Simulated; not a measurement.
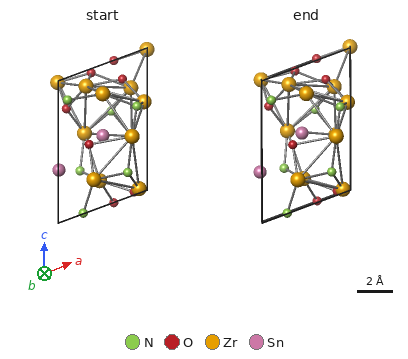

The structure of crystalline Zr$_{5}$SnN$_{3}$O$_{3}$ (a generated structure, set up in P1) (coarse preliminary run) before (left) and after (right) a relaxation, at one scale.

A ball-and-stick model of the cell of the calculation (origin shifted), seen along the b axis.

Case: elements placed on the wurtzite lattice at random, relaxed further on a centred mesh.

All numbers below come from DFT PBE, scalar-relativistic, plane waves, PAW.

Input file:
```yaml
crystal:
  lattice:
    - [5.2334606649, 3.0384055212, 0.1932293264]
    - [0.1151735186, 6.2387823091, 5.7980353325]
    - [5.4266176546, -3.0115055893, 5.7893297759]
  atoms:
    - { symbol: "N", position: [0.9833082068, 0.351781829, 0.0143453213] }
    - { symbol: "N", position: [0.9474076427, 0.0104851453, 0.319718196] }
    - { symbol: "N", position: [0.2961899413, 0.9483484369, 0.6597670347] }
    - { symbol: "N", position: [0.4824294505, 0.1811038708, 0.1845229385] }
    - { symbol: "N", position: [0.8072332667, 0.1895245036, 0.850711035] }
    - { symbol: "N", position: [0.5838368807, 0.1422030242, 0.6264248774] }
    - { symbol: O, position: [0.7932240537, 0.828928101, 0.7918574288] }
    - { symbol: O, position: [0.4221770003, 0.5042423931, 0.8546686138] }
    - { symbol: O, position: [0.0496666893, 0.2103282312, 0.4819787558] }
    - { symbol: O, position: [0.0724520539, 0.8012691964, 0.9805518762] }
    - { symbol: O, position: [0.5542634531, 0.6524558438, 0.0310673861] }
    - { symbol: O, position: [0.3257231104, 0.0222140575, 0.007396896] }
    - { symbol: Zr, position: [0.2019597074, 0.1673892903, 0.8021520525] }
    - { symbol: Zr, position: [0.1670805571, 0.7886266175, 0.1992851828] }
    - { symbol: Zr, position: [0.6645951119, 0.3492037188, 0.6387025328] }
    - { symbol: Zr, position: [0.6970794447, 0.9897008866, 0.9990619632] }
    - { symbol: Zr, position: [0.1026788397, 0.2082564991, 0.2215072605] }
    - { symbol: Zr, position: [0.0151348233, 0.5899478323, 0.89932956] }
    - { symbol: Zr, position: [0.9972945417, 0.960065132, 0.5725880732] }
    - { symbol: Zr, position: [0.6088657012, 0.3823787516, 0.0407657805] }
    - { symbol: Zr, position: [0.5160767984, 0.7389085734, 0.7717120259] }
    - { symbol: Zr, position: [0.5308947424, 0.0526802418, 0.4266191065] }
    - { symbol: Sn, position: [0.2027802926, 0.5513084764, 0.5089850703] }
    - { symbol: Sn, position: [0.7107510307, 0.6597623567, 0.3801534599] }
  symmetry: { detect: false }
basis:
  ecutwfc: 420
kpoints:
  mp_grid: { grid: [4, 3, 3] }
hamiltonian:
  xc: pbe
scf:
  occupations: { method: gaussian, width: 0.1 }
  lower_state_search: "off"
output:
  forces: true
  stress: true
  eigenvalues: true
relax:
  adjacent_minimum: "off"
  f_tol: 0.04
  max_steps: 25
  cell: { stress_tol: 0.3 }
```

Run as
```bash
dft run input.yaml --threads 4 --pin off --max-ram 9216MiB --backend cpu --events-out ev --progress --plain --runs-dir out
```

> What changed between the two?

Over 6 accepted moves (8 points after the start) the energy falls by 2.9 meV per atom. The largest force component goes from 0.21 to 0.02 eV/Å. Pressure: −0.03 GPa at the start and 0.01 GPa at the end. The line search rejected the trial step at point 4 of the run. The SCF was repeated once at an unchanged geometry on a basis and grid sized afresh for the cell, which shifted the energy by 0.1 meV per atom at most. The largest move relative to the cell is that of Sn23, 0.27 Å along [−2 0 1]. By element the largest moves are Sn 0.27 Å, O 0.11 Å, N 0.09 Å, Zr 0.08 Å. The drawn cell changes as follows: a 6.055 → 6.039 Å (−0.3 %), b 8.518 → 8.568 Å (+0.6 %), c 8.487 → 8.510 Å (+0.3 %), α 77.7° → 76.5°, β 66.6° → 66.5°, γ 66.4° → 66.1°; the volume changes by +0.1 %. Among the contacts that change: Zr15–Zr16 3.844 → 3.941 Å, Zr15–Sn23 3.125 → 3.211 Å, Zr14–Zr19 3.378 → 3.463 Å, Zr17–Zr22 3.833 → 3.760 Å. Bond angles that change, for instance: Zr14–O11–Zr18 154.4° → 149.3°, Zr16–O7–Zr21 122.5° → 127.0°, Zr13–N6–Zr19 140.4° → 136.6°. The space group stays P1 (No. 1). Cost: 99 s on 4 threads of AMD EPYC 9R45 96-Core Processor (Zen 5), on a shared host, peak memory 1.8 GiB.
